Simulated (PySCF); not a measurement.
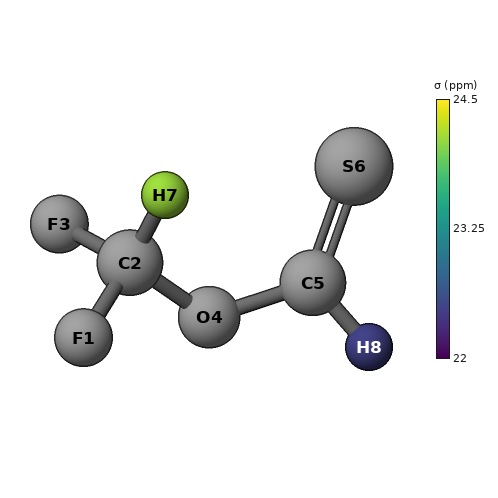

Atoms are coloured by their isotropic NMR shieldings (H only, the others grey). Geometry: a frame of a GFN2-xTB molecular-dynamics simulation, not a minimum. Level of theory: GIAO PBE0/pcSseg-1 NMR shielding, non-relativistic, gas phase (PySCF 2.14.0).

List the isotropic NMR shieldings of the H atoms.

```tsv
atom	σ (ppm)
H7	24.13
H8	22.48
```

Timing: the PBE0/pcSseg-1 NMR shielding run behind this (8 atoms in its input) took 6.7 s of wall time on one thread of Intel Xeon Platinum 8375C, with a peak memory of 0.52 GiB. The host was shared with other jobs, which can slow a run.
